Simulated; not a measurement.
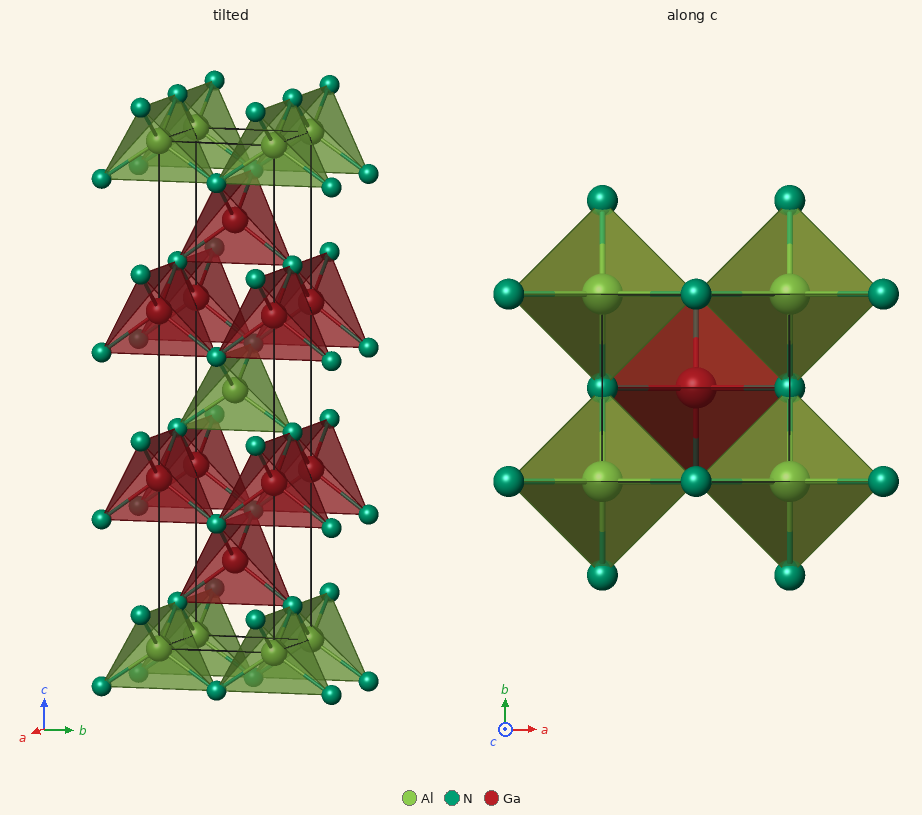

The image is a polyhedral drawing of a crystal, viewed slightly off an axis and along the c axis. Atoms at the boundary of the conventional unit cell (the box) are drawn once for each face, edge or corner they touch. A few atoms beyond the faces are included.

AlGa₂N₃, space group I-4m2 (No. 119), a = 3.153 Å, b = 3.153 Å, c = 13.341 Å, α = 90.00°, β = 90.00°, γ = 90.00°. The model was built from a structure type filled with these elements by a generator (whether the compound takes this form wasn't checked). Earlier steps of the study, as a rule a relaxation of our own, may have changed the cell and positions, so they can lie some per cent off the listed ones. It went into a calculation with the program.

This one geometry was computed with an electronic-structure code (DFT, plane waves, PAW) at five levels of theory: HSE06, PBE0, PBE, PBE with spin-orbit coupling and r2SCAN. It was relaxed beforehand with r2SCAN.

**Which level gives the highest pressure at this volume, and what does that say about its equilibrium volume?**

Highest: PBE (5.7 GPa) and PBE with spin-orbit coupling (5.7 GPa), which points to the largest equilibrium volume. Lowest, with the smallest volume: HSE06 (-0.2 GPa), PBE0 (-0.4 GPa) and r2SCAN (0.0 GPa). Levels within 0.5 GPa of each other can't be told apart.

**How does the band gap change with the level of theory?**

PBE with spin-orbit coupling: a gap of 2.45 eV, direct; PBE: a gap of 2.45 eV, direct; r2SCAN: a gap of 2.93 eV, direct; HSE06: a gap of 3.74 eV, direct; PBE0: a gap of 4.44 eV, direct.

**Collect the results in a table.**

| level | cutoff (eV) | k-mesh of the run's cell | gap (eV) | pressure (GPa) |
| --- | --- | --- | --- | --- |
| HSE06 | 420 | 6×6×6 | 3.74 | -0.2 |
| PBE0 | 420 | 6×6×6 | 4.44 | -0.4 |
| PBE | 420 | 12×12×12 | 2.45 | 5.7 |
| PBE with spin-orbit coupling | 420 | 12×12×12 | 2.45 | 5.7 |
| r2SCAN | 500 | 12×12×12 | 2.93 | 0.0 |

Gaps are taken on the k-mesh, the band path or extra points of each run.

Cost: 5 timed runs behind this (inputs of 6 atoms) took 18 s to 4.6 min of wall time each (median 1.8 min), on 4 threads of Arm Neoverse N1. For example: PBE band structure, 18 s; r2SCAN single point, 35 s; PBE0 single point, 4.5 min; HSE06 single point, 4.6 min. Launch command: `dft run input.yaml --threads 4 --pin off --max-ram 6451MiB --backend cpu --events-out ev --progress --plain --runs-dir out`. The times give a sense of scale, and aren't a controlled comparison. The hosts were shared, so the times are rough. The program was a development build.
